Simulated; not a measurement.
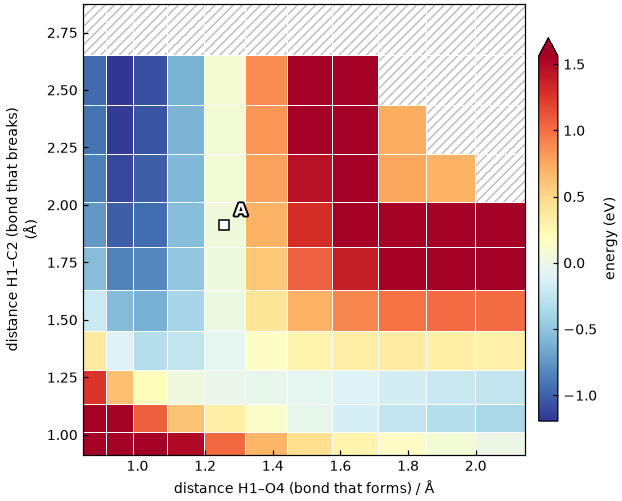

The reacting system CH5O2 (fragments CH₄O + HO where the first distance is long, H₂O + CH₃O where the second is long), spin multiplicity 2. First axis: distance H1–O4 (bond that forms). Second axis: distance H1–C2 (bond that breaks). Relaxed at each point: all other coordinates. The grid has 11 × 11 points. At 17 points there is no value. Points are written as (first, second). Energies: eV, counted from a guessed transition structure relaxed with its forming and breaking bonds held. Energies and slopes of some neighbouring points disagree (a jump in structure or state, or too coarse a mesh). Theory: UKS BHLYP-D4/def2-SVP.

Drawn: one coloured cell a grid point, one colour for all values above the top of the scale, hatched blanks where no value was computed, the point A.

> Which way does the force act at A, and how strong is it?

A, at (1.255 Å, 1.914 Å), is not a stationary point. The computed force is 5.4 eV for each Å towards smaller values of the first coordinate and 0.064 eV for each Å towards smaller values of the second coordinate.

Cost: the run behind this (8 atoms in its input) took 51 min (wall time) on one thread of Arm Neoverse V1. Command: `dft run input.yaml --threads 1 --pin off --max-ram 2560MiB --backend cpu --events-out ev --progress --plain --runs-dir out`. The host was shared, and the program was a development build.
